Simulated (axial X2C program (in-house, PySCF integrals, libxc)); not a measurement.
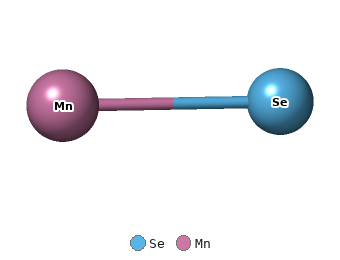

*The molecule at the reference distance of 2.307 Å.*

**Run report: SeMn⁻, relativistic diatomic calculation**

System: SeMn⁻, single determinant with M_S = 3 and |Λ| = 0.
Method: PBE0, spin-free X2C-1e, Se dyall-acv3z, Mn dyall-acv3z (cores contracted) (axial X2C program (in-house, PySCF integrals, libxc)).

### The input
```
{"zs": [34, 25], "q": -1, "bas": ["dyall-acv3z", "dyall-acv3z"], "levels": ["PBE0", "HF", "TPSSh"], "cc": true, "r0": 2.12, "thr": -2.0, "nmax": 90, "npts": 10, "nst": 2, "ntry": 6}
```

The line is the task of a batch: nuclear charges, charge, bases, the levels to run, a first guess of the distance and further settings. This report covers PBE0 without spin-orbit coupling. The log is that of the reference distance 2.307 Å, started from orbitals converged before.

Hardware: 1 thread of Arm Neoverse V1, 24 GiB of memory available, shared host.

The run was one of a batch that the task file lists, launched with:
```bash
python <driver script> task.json out
```

### Log
```
spin-free X2C-1e  PBE0
basis functions 242  fitting functions 1325  grid points 5801
iter        total energy     max residual
   1      -3588.142344889     4.62e-05
   2      -3588.142344993     3.24e-05
   3      -3588.142345011     7.25e-06
   4      -3588.142345014     4.46e-06
converged
one-electron -5378.64911757  Coulomb 1736.54403184  exact exchange -34.61627559  xc functional -106.39308135  nuclear repulsion 194.97209765
```

### The points of the curve

```tsv
R (Å)	E (hartree)	dipole (D; origin at the first atom, positive when the second is positive)	highest filled (eV)	lowest empty (eV)
2.169	−3588.137819	−4.10	−0.11	1.80
2.238	−3588.141472	−3.76	−0.21	1.80
2.307	−3588.142345	−3.46	−0.31	1.80
2.388	−3588.140716	−3.13	−0.41	1.79
2.469	−3588.136993	−2.83	−0.50	1.79
```

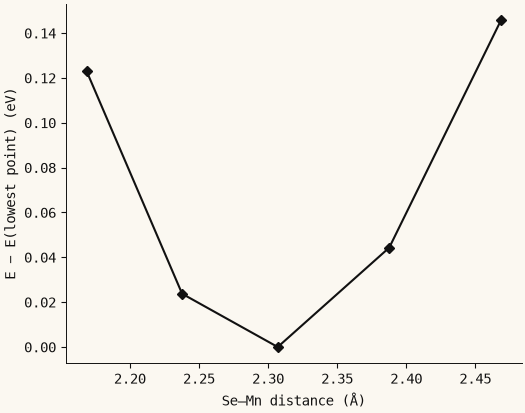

*Energy at 5 bond lengths, for one set of occupations held fixed; the line joins the points.*

A polynomial of degree 3 through 5 points gives rₑ = 2.298 Å, ωₑ = 322.5 cm⁻¹ and Bₑ = 0.09807 cm⁻¹. The minimum lies 2.63 eV below Se⁻ + Mn, each computed as one determinant at the same level.

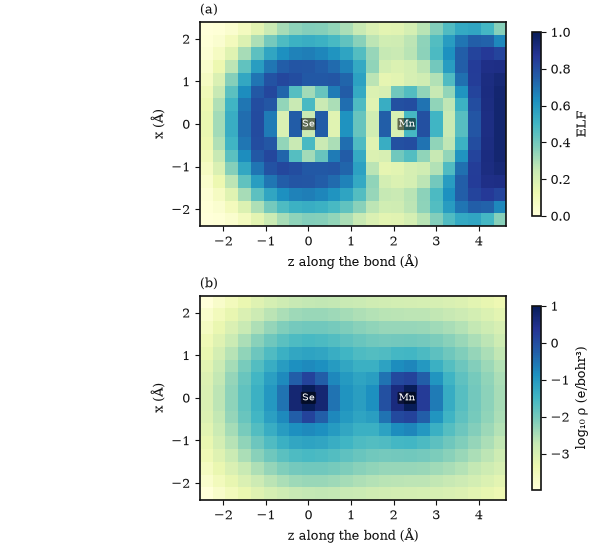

*(a) electron localisation function; (b) electron density on a logarithmic scale, in a plane that holds the axis, at 2.31 Å, on points 0.3 Å apart (one half computed, the other mirrored); the structure near the nuclei is finer than these points.*

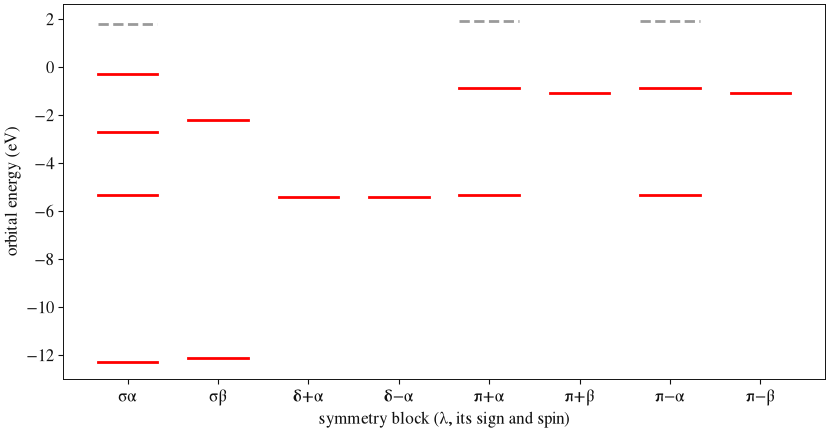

*Orbital energies near the frontier at 2.31 Å, filled (solid) and empty (dashed); a label such as π−α means λ = −1 and α spin.*

The highest filled orbital (σα; 39 % Mn p, 29 % Se p) lies at −0.31 eV, the lowest empty one (σα; 89 % Mn p, 10 % Mn s) at 1.80 eV.

### Summary

```
                    quantity                value
                     outcome            converged
              bond length rₑ              2.298 Å
                          ωₑ           322.5 cm⁻¹
       energy at the minimum  −3588.14236 hartree
   depth below the fragments              2.63 eV
largest ⟨S²⟩ along the curve                12.03
                   wall time                 12 s
                 peak memory             0.91 GiB
```

### Remarks

Caveats: 5 of the 10 points asked for were kept.
